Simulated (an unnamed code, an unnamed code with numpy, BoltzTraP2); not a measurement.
# Carriers in BiN (invented, h-BN type), part 3 of 4

How do electrons and holes move in BiN (invented, h-BN type)? Find the band edges, their curvature and the transport coefficients against doping.

unnamed code; DFT PBE+D4, scalar-relativistic, plane waves, PAW.

So far, gap on the ground-state mesh (eV): step 3 (rough relaxation) 0.0388; step 4 (relaxing the structure) 0.0114; step 5 (tighter thresholds) 0.0108; step 6 (bands over the whole zone) 0.0108. The relaxed cell has a = 4.171, c = 5.177 Å (conventional setting).

### Step 8. Search between mesh points

input.yaml

```yaml
crystal:
  lattice:
    - [4.171367372, 0.0, 0.0]
    - [-2.085683686, 3.6125101127, 0.0]
    - [0.0, 0.0, 5.1765273308]
  atoms:
    - { symbol: Bi, position: [0.3333333333, 0.6666666667, 0.25] }
    - { symbol: Bi, position: [0.6666666667, 0.3333333333, 0.75] }
    - { symbol: "N", position: [0.6666666667, 0.3333333333, 0.25] }
    - { symbol: "N", position: [0.3333333333, 0.6666666667, 0.75] }
kpoints:
  mp_grid: { grid: [12, 12, 8] }
hamiltonian:
  xc: pbe
  dispersion: d4
scf:
  occupations: { method: fermi_dirac, width: 0.025 }
  n_extra_bands: 10
output:
  eigenvalues: true
  eigenstates:
    kpoints:
      - [0.152172988, 0.152172988, 0.0]
      - [0.162864659, 0.146827152, 0.0]
      - [0.152172988, 0.161432247, 0.0]
      - [0.152172988, 0.152172988, 0.013268007]
      - [0.159733141, 0.154940196, 0.0]
      - [0.159733141, 0.141845626, 0.0]
      - [0.159733141, 0.148392911, 0.009381898]
      - [0.159733141, 0.148392911, -0.009381898]
      - [0.152172988, 0.158720273, 0.009381898]
      - [0.152172988, 0.158720273, -0.009381898]
      - [0.141481316, 0.157518823, 0.0]
      - [0.152172988, 0.142913728, 0.0]
      - [0.152172988, 0.152172988, -0.013268007]
      - [0.144612834, 0.149405779, 0.0]
      - [0.144612834, 0.162500349, 0.0]
      - [0.144612834, 0.155953064, -0.009381898]
      - [0.144612834, 0.155953064, 0.009381898]
      - [0.152172988, 0.145625703, -0.009381898]
      - [0.152172988, 0.145625703, 0.009381898]
checkpoint:
  read: start.run
  write: ck
  compress: false
  write_wavefunctions: false
  write_every: 100000
```

Command:

```sh
$ dft run input.yaml --threads 2 --pin off --max-ram 5120MiB --backend cpu --events-out ev --progress --plain --runs-dir out
```

Numbers of over 12 decimals in the logs are rounded to 6 here.

The log of the run:

```text
[...]
Crystal: 4 atoms, lattice volume = 78.006 Å³
Basis set: ecut = 420 eV, 1487 PW (Γ)
Bands: 30, of which v1, the nominal top of the filled ones, is band 20 counted from 1 (19 counted from 0)
Symmetry: 24 space group operations
[...]
k-points: 95 of 1152
[...]
--- Band table (eV; the first three rows and the last of 95) ---
  k-point 0: bands = [... 16 lower, 7.0576, 8.7058, 8.7058, 8.8065, 13.0018, 13.0018, 14.7560, 14.7560, ... 6 higher]
  k-point 1: bands = [... 16 lower, 7.1196, 8.6506, 8.6506, 9.0666, 12.9933, 12.9933, 14.6054, 14.6054, ... 6 higher]
  k-point 2: bands = [... 16 lower, 7.2987, 8.4848, 8.4848, 9.6724, 13.0111, 13.0111, 14.2337, 14.2337, ... 6 higher]
  k-point 94: bands = [... 16 lower, 9.2984, 9.2984, 11.3991, 11.3991, 11.4098, 11.4098, 14.3960, 14.3960, ... 6 higher]
[key lines of the parts left out:]
SCF converged after 2 iterations
Free energy (F): -25559.390837 eV
Fermi energy:    11.404184 eV
```

Run time: 5.8 s. Hardware: 2 threads of Arm Neoverse V1, shared host; peak memory 0.43 GiB.

### Step 9. Effective masses

Central differences along 13 directions give the curvature at each extremum. Two step lengths are used, which the caption names.

input.yaml, the sections that differ from step 8:

```yaml
output:
  eigenvalues: true
  eigenstates:
    kpoints:
      - [0.333333333, 0.333333333, -0.5]
      - [0.338644483, 0.330677758, -0.5]
      - [0.333333333, 0.337932924, -0.5]
      - [0.333333333, 0.333333333, -0.493409041]
      - [0.337088883, 0.33470796, -0.5]
      - [0.337088883, 0.328203156, -0.5]
      - [0.337088883, 0.331455558, -0.495339488]
      - [0.337088883, 0.331455558, -0.504660512]
      [... 151 more points cut here ...]
# crystal, kpoints, hamiltonian, scf, checkpoint: as in step 8
```

The log of the run:

```text
[...]
Crystal: 4 atoms, lattice volume = 78.006 Å³
Basis set: ecut = 420 eV, 1487 PW (Γ)
Bands: 30, of which v1, the nominal top of the filled ones, is band 20 counted from 1 (19 counted from 0)
Symmetry: 24 space group operations
[...]
k-points: 95 of 1152
[...]
SCF iter   2: F=-25559.390837 eV  HF=-25559.390837 eV  |F-HF|=4.37e-11  |Δ(HF+E_count)|=   8.76e-9  Δρ=4.37e-7  dr2=1.25e-10  ethr=1.00e-12  ⟨swp⟩=7.0  Hψ=13151  notcnv=0
SCF 1 converged in 2 iterations: F = -25559.390837 eV  dr2 = 1.25e-10
[...]
SCF converged after 2 iterations
Free energy (F): -25559.390837 eV
[...]
Internal energy: -25559.390591 eV  (E = F + TS)
E sigma→0 (E₀):  -25559.390714 eV
Entropy (-TS):   -0.000246 eV (-0.062 meV/atom)
Fermi energy:    11.404184 eV
[...]
--- Band table (eV; the first three rows and the last of 95) ---
  k-point 0: bands = [... 16 lower, 7.0576, 8.7058, 8.7058, 8.8065, 13.0018, 13.0018, 14.7560, 14.7560, ... 6 higher]
  k-point 1: bands = [... 16 lower, 7.1196, 8.6506, 8.6506, 9.0666, 12.9933, 12.9933, 14.6054, 14.6054, ... 6 higher]
  k-point 2: bands = [... 16 lower, 7.2987, 8.4848, 8.4848, 9.6724, 13.0111, 13.0111, 14.2337, 14.2337, ... 6 higher]
  k-point 94: bands = [... 16 lower, 9.2984, 9.2984, 11.3991, 11.3991, 11.4098, 11.4098, 14.3960, 14.3960, ... 6 higher]
```

Elapsed: 12 s, on 2 threads; peak memory 0.43 GiB.

This step gave:

- gap: 0.0108 eV
- least direct gap at the extrema: 0.0108 eV

Principal masses from central differences at 0.008 and 0.03 1/Å; none where several bands meet, where no mass tensor could be fitted or where the gap at the point is too small for a parabola. Band extrema:

```csv
band,point,k1,k2,k3,valleys in the zone,degeneracy,E - E_VBM (eV),direct gap there (eV),m1 (m_e),m2 (m_e),m3 (m_e),DOS mass of one valley (m_e),conductivity mass (m_e),non-parabolicity (1/eV)
conduction,H,0.3333,0.3333,-0.5,2,2,0.0108,0.0108,-,-,-,-,-,-
conduction,Γ-K 0.46,0.1527,0.1527,0,6,1,0.6596,2.347,0.362,0.523,6.99,1.1,0.623,-
valence,H,0.3333,0.3333,-0.5,2,2,0,0.0108,-,-,-,-,-,-
```

Cartesian directions of the cell. Directional masses, by row:

```csv
band,point,branch from the edge,offset from the edge (eV),m along 100 (m_e),m along 010 (m_e),m along 001 (m_e),m along 110 (m_e),m along 101 (m_e),m along 011 (m_e),m along 111 (m_e)
conduction,Γ-K 0.46,1,0,0.392,0.471,6.78,0.508,0.746,0.882,0.736
```

Band alignment, in eV, zero at the valence-band maximum:

```csv
,energy (eV)
conduction H,0.01
conduction H,0.01
conduction Γ-K 0.46,0.66
valence H,0.00
valence H,0.00
```

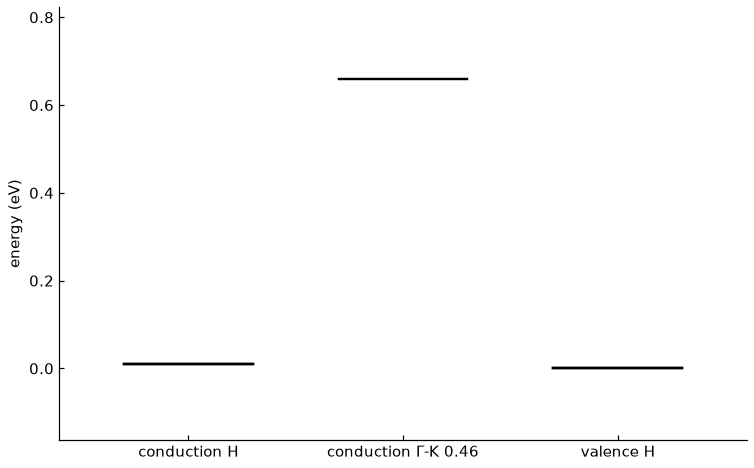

Band alignment.

The refined gap is 0.011 eV, within a few meV of the value on the ground-state mesh. Spin–orbit coupling is left out, and with these heavy atoms it can move the edges and change the masses.

### Step 10. Transport from the interpolated bands

The bands are interpolated by star functions and summed on a fine mesh. With rigid bands and one relaxation time τ, the Seebeck coefficient is free of τ and the conductivities scale with it.

This step: DFT PBE+D4, scalar-relativistic, plane waves, PAW (unnamed code with numpy post-processing).

This step gave:

```
hole density-of-states mass at 300 K     : 0.303 m_e, all valleys
electron density-of-states mass at 300 K : 0.348 m_e, all valleys; rough where light
gap used                                 : 0.0108 eV
```

Rigid bands, constant relaxation time; rows that the mesh does not resolve are left out; y agrees with x. Transport, by row:

```csv
T (K),"doping (cm^-3, + holes)",mu - E_VBM (eV),S x (uV/K),S z (uV/K),sigma/tau x (1/(Ω m s)),sigma/tau z (1/(Ω m s)),kappa_e/tau x (W/(m K s)),kappa_e/tau z (W/(m K s)),S² sigma/tau x (W/(m K² s)),S² sigma/tau z (W/(m K² s)),"R_H, B along z (cm³/C)",Lorenz number (1e-8 V²/K²),conductivity mass (m_e),minority/majority carriers,mean S with tau ~ 1/DOS (uV/K)
300,-1.00e21,0.327,-46.5,-53.4,2.39e19,2.45e20,1.70e14,1.77e15,5.15e10,6.99e11,-0.00237,2.41,0.289,1.30e-8,-6.5
300,-3.00e20,0.2161,-70.5,-85.8,1.00e19,8.99e19,7.24e13,6.47e14,4.97e10,6.61e11,-0.00716,2.4,0.231,3.30e-6,-16.6
300,-1.00e20,0.146,-87.7,-124.4,4.67e18,3.38e19,3.67e13,2.56e14,3.60e10,5.23e11,-0.0432,2.54,0.196,1.50e-4,-6.5
300,1.00e20,-0.1868,60.6,60.8,1.04e19,1.83e19,7.63e13,1.30e14,3.83e10,6.77e10,0.0586,2.41,0.216,2.50e-5,9.6
300,3.00e20,-0.3108,45.2,38.4,2.50e19,4.20e19,1.85e14,2.98e14,5.10e10,6.20e10,0.0178,2.41,0.275,6.80e-8,11.8
300,1.00e21,-0.5112,39.3,18.6,7.26e19,8.73e19,5.69e14,6.33e14,1.12e11,3.02e10,0.00544,2.54,0.364,8.80e-12,-19.4
600,-1.00e21,0.3065,-86.7,-103.4,2.21e19,2.33e20,2.91e14,3.26e15,1.66e11,2.49e12,-0.00279,2.31,0.305,4.00e-5,-18.2
600,-3.00e20,0.1863,-127.3,-156.2,9.09e18,8.31e19,1.40e14,1.19e15,1.47e11,2.03e12,-0.01,2.41,0.251,0.0014,-25.4
600,-1.00e20,0.1035,-138.5,-207.8,4.21e18,3.13e19,1.08e14,5.60e14,8.07e10,1.35e12,-0.0318,3.26,0.217,0.019,-25.7
600,-3.00e19,0.037,-52.8,-218.2,2.57e18,1.31e19,1.29e14,4.57e14,7.15e9,6.25e11,0.0315,6.53,-,0.18,-5.7
600,-1.00e19,0.0049,34.1,-171.2,2.51e18,9.34e18,1.31e14,4.95e14,2.91e9,2.74e11,0.132,8.79,-,0.53,18.3
600,-3.00e18,-0.0083,67.1,-136.7,2.63e18,8.49e18,1.27e14,5.08e14,1.18e10,1.59e11,0.164,9.25,-,0.82,28.1
600,-1.00e18,-0.0121,75.9,-125,2.68e18,8.31e18,1.26e14,5.11e14,1.54e10,1.30e11,0.171,9.3,-,0.94,30.8
600,-1.00e17,-0.0139,79.6,-119.6,2.70e18,8.24e18,1.25e14,5.11e14,1.72e10,1.18e11,0.174,9.31,-,0.99,31.9
600,1.00e17,-0.0143,80.5,-118.3,2.71e18,8.22e18,1.25e14,5.11e14,1.76e10,1.15e11,0.174,9.31,-,0.99,32.2
600,1.00e18,-0.0161,84.1,-112.7,2.74e18,8.15e18,1.24e14,5.12e14,1.94e10,1.04e11,0.177,9.3,-,0.94,33.3
600,3.00e18,-0.0201,91.9,-99.8,2.80e18,8.02e18,1.23e14,5.12e14,2.37e10,8.00e10,0.181,9.26,-,0.82,35.7
600,1.00e19,-0.0341,114,-52.9,3.10e18,7.80e18,1.17e14,5.03e14,4.03e10,2.18e10,0.186,8.77,-,0.52,42.6
600,3.00e19,-0.0725,138.9,53.1,4.39e18,8.71e18,1.08e14,4.22e14,8.46e10,2.46e10,0.151,6.07,-,0.15,49.2
600,1.00e20,-0.1644,120.2,105.3,1.00e19,1.74e19,1.61e14,3.14e14,1.45e11,1.92e11,0.0581,2.83,0.228,0.009,32.4
600,3.00e20,-0.2947,92.1,73.4,2.48e19,3.97e19,3.90e14,5.34e14,2.10e11,2.14e11,0.0181,2.45,0.284,2.50e-4,17.6
600,1.00e21,-0.4873,78.9,41,7.10e19,8.23e19,1.12e15,1.16e15,4.42e11,1.39e11,0.00547,2.53,0.377,1.80e-6,-15.7
900,-1.00e21,0.2743,-123.2,-145.5,2.01e19,2.17e20,4.50e14,4.15e15,3.05e11,4.60e12,-0.00309,2.18,0.328,0.001,-28
900,-3.00e20,0.1396,-143.6,-207.2,8.46e18,7.66e19,3.42e14,1.82e15,1.74e11,3.29e12,-0.00569,2.97,0.276,0.018,-23.7
900,-1.00e20,0.0487,-56.6,-230.7,5.26e18,3.36e19,4.27e14,1.47e15,1.68e10,1.79e12,0.0233,5.85,-,0.14,1.4
900,-3.00e19,-0.0069,53.1,-189.3,5.19e18,2.18e19,4.38e14,1.62e15,1.46e10,7.82e11,0.0636,8.63,-,0.51,25.1
900,-1.00e19,-0.0263,86.8,-157.7,5.50e18,1.96e19,4.25e14,1.68e15,4.15e10,4.88e11,0.0716,9.19,-,0.8,32
900,-3.00e18,-0.0334,97.5,-144.2,5.66e18,1.90e19,4.19e14,1.69e15,5.38e10,3.95e11,0.0731,9.28,-,0.93,34.2
900,-1.00e18,-0.0354,100.4,-140.1,5.71e18,1.88e19,4.17e14,1.70e15,5.76e10,3.70e11,0.0734,9.3,-,0.98,34.8
900,-1.00e17,-0.0364,101.7,-138.2,5.73e18,1.88e19,4.17e14,1.70e15,5.93e10,3.59e11,0.0735,9.3,-,1,35
900,1.00e17,-0.0366,102,-137.8,5.74e18,1.88e19,4.16e14,1.70e15,5.97e10,3.57e11,0.0735,9.3,-,1,35.1
900,1.00e18,-0.0375,103.3,-135.9,5.76e18,1.87e19,4.16e14,1.70e15,6.15e10,3.46e11,0.0737,9.31,-,0.98,35.3
900,3.00e18,-0.0396,106.1,-131.7,5.82e18,1.86e19,4.14e14,1.70e15,6.54e10,3.22e11,0.0738,9.31,-,0.93,35.9
900,1.00e19,-0.0469,115.1,-116.2,6.02e18,1.81e19,4.07e14,1.71e15,7.99e10,2.45e11,0.0741,9.28,-,0.79,37.7
900,3.00e19,-0.0679,135.6,-69.4,6.77e18,1.75e19,3.91e14,1.68e15,1.24e11,8.41e10,0.0714,8.84,-,0.49,41.5
900,1.00e20,-0.1368,157.6,53.5,1.06e19,1.99e19,3.85e14,1.35e15,2.64e11,5.68e10,0.048,5.72,-,0.11,42.1
900,3.00e20,-0.2646,139.5,95.9,2.43e19,3.66e19,6.36e14,9.89e14,4.72e11,3.37e11,0.0184,2.95,0.3,0.0081,25.8
900,1.00e21,-0.4577,112.1,66.7,6.89e19,7.66e19,1.57e15,1.66e15,8.65e11,3.41e11,0.00565,2.49,0.394,2.00e-4,-4.4
```

Mean of the diagonal. The Seebeck coefficient by p-type doping:

```csv
p-type doping (cm^-3),300 K (μV/K),600 K (μV/K),900 K (μV/K)
1.0e17,-,14.2,22.1
1.0e18,-,18.5,23.5
3.0e18,-,28,26.8
1.0e19,-,58.4,38
3.0e19,-,110,67.3
1.0e20,60.7,115,123
3.0e20,42.9,85.9,125
1.0e21,32.4,66.3,97
```

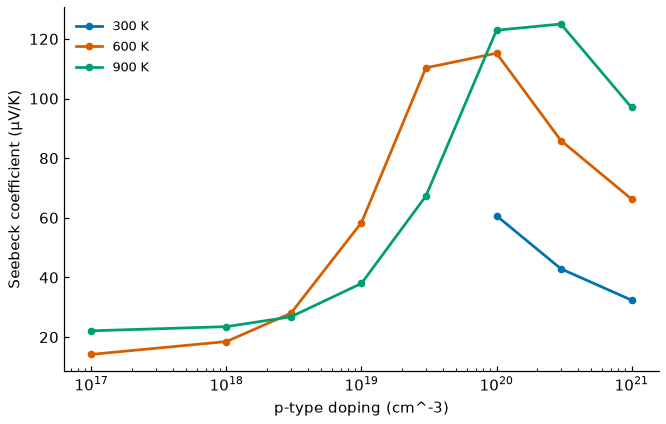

Seebeck coefficient, plotted against p-type doping.

The density of states has structure finer than the step of the table below, so its rows give means over 0.1 eV, whole bins alone (the curve runs from -1.5 to 1.5 eV). Peaks (eV: height): -1.32: 2.65, -1.20: 2.73, -0.60: 1.50, 0.56: 2.70, 0.84: 3.32.

Density of states against energy, zero at the valence-band maximum; means over each step:

```csv
energy (eV),density of states (states/eV/cell)
-1.4,2.26
-1.3,2.36
-1.2,2.62
-1.1,1.91
-1.0,1.47
-0.9,1.27
-0.8,1.13
-0.7,1.09
-0.6,1.06
-0.5,0.384
-0.4,0.236
-0.3,0.161
-0.2,0.0937
-0.1,0.0379
0.0,0.0117
0.1,0.0568
0.2,0.260
0.3,0.584
0.4,1.06
0.5,1.79
0.6,1.96
0.7,2.35
0.8,2.96
0.9,2.65
1.0,2.15
1.1,1.98
1.2,1.88
1.3,1.80
1.4,1.72
```

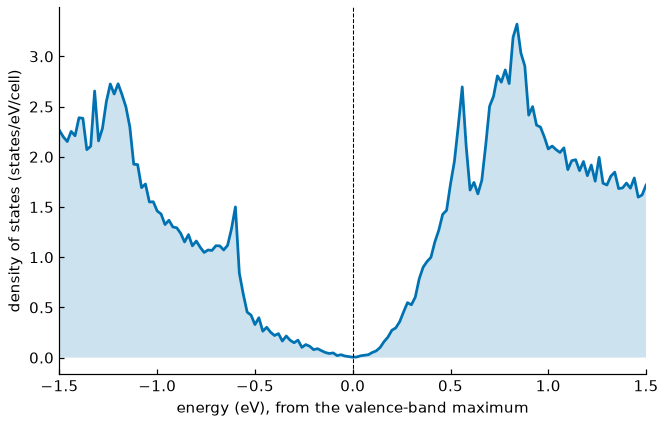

Density of states against energy.

The hot, lightly doped rows show conduction by both carriers. Its onset is set by the gap, which a semilocal level does not get right.

Settings: bands on 18×18×12 points, 1664 star functions (5 a point), sums on 105×105×72; no shift of the gap.

(Part 3 of 4 ends here.)

[Launcher and loader lines and one remark on files are left out of these logs.]

[Logs are printed without paths, hosts, clocks, repeated set-up lines and the standing remarks that a program may print on its own settings, such as how far it seeks lower states.]

[Hosts, paths, dates, database ids (printed as entryN), source tags and the programs' standing remarks are cut or masked in the printed files.]
